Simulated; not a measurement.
## How methods differ on BH3O (SMILES BO)

The species is BH3O (5 atoms), meant as a singlet with charge 0. SMILES: `BO`. The shape is that of a PBE0-D4/def2-TZVP optimisation.

```xyz
5

B    -0.2266   -0.3528    0.0747
O     0.4135    0.8018    0.3459
H    -0.8203   -0.8655    0.9778
H    -0.1906   -0.8289   -1.0281
H     0.8740    1.1718   -0.4117
```

Each level gives the energy change with the O2–H5 bond stretched from 0.961 to 1.201 Å (eV). The values are calculated.

```json
{"level": "revPBE/STO-3G (restricted)", "kind": "GGA", "program": "unnamed code", "value (eV)": "0.36", "less FCI/STO-3G": "-0.11", "CPU time (all runs)": "1.4 s"}
{"level": "r2SCAN/STO-3G (restricted)", "kind": "meta-GGA", "program": "unnamed code", "value (eV)": "0.52", "less FCI/STO-3G": "+0.05", "CPU time (all runs)": "3.2 s"}
{"level": "B3LYP/STO-3G (restricted)", "kind": "global hybrid", "program": "unnamed code", "value (eV)": "0.51", "less FCI/STO-3G": "+0.04", "CPU time (all runs)": "1.4 s"}
{"level": "BHLYP/STO-3G (restricted)", "kind": "global hybrid", "program": "unnamed code", "value (eV)": "0.74", "less FCI/STO-3G": "+0.27", "CPU time (all runs)": "1.3 s"}
{"level": "wB97X/STO-3G (restricted)", "kind": "range-separated hybrid", "program": "unnamed code", "value (eV)": "0.62", "less FCI/STO-3G": "+0.15", "CPU time (all runs)": "6.2 s"}
{"level": "BCCD(T)/STO-3G (restricted)", "kind": "coupled cluster or CI", "program": "unnamed code", "value (eV)": "0.47", "less FCI/STO-3G": "0.00", "CPU time (all runs)": "0.24 s"}
{"level": "CCSDT/STO-3G (restricted)", "kind": "coupled cluster or CI", "program": "unnamed code", "value (eV)": "0.47", "less FCI/STO-3G": "0.00", "CPU time (all runs)": "0.33 s"}
{"level": "CCSDTQ/STO-3G (restricted)", "kind": "coupled cluster or CI", "program": "unnamed code", "value (eV)": "0.47", "less FCI/STO-3G": "0.00", "CPU time (all runs)": "4 s"}
{"level": "FCI/STO-3G", "kind": "exact in the basis", "program": "unnamed code", "value (eV)": "0.47", "less FCI/STO-3G": "0.00", "CPU time (all runs)": "2 s"}
```

FCI/STO-3G is exact within its basis and frozen core, so for wave-function methods in that basis the difference is their error; functionals converge differently with the basis, so for them it is only a difference. The first shape isn't each level's own minimum. The values span 0.36 to 0.74 eV. All rows use very small basis sets, so even the best lies far from the true value. Times are those of the runs behind each value, whatever else they computed, on shared processors: orders of magnitude only.

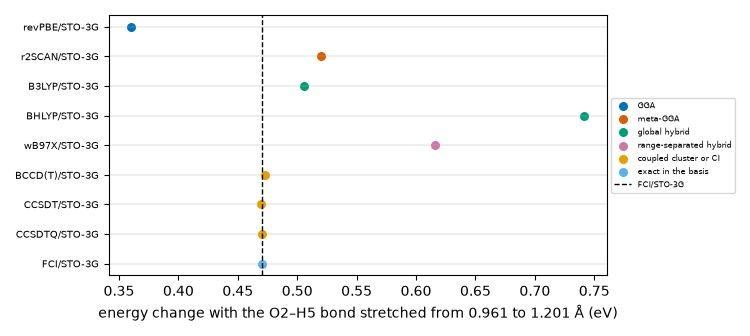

The values of the table, level by level.

Hardware for the timed runs behind this: one thread of Arm Neoverse V1. The hosts were shared, and the program was a development build.
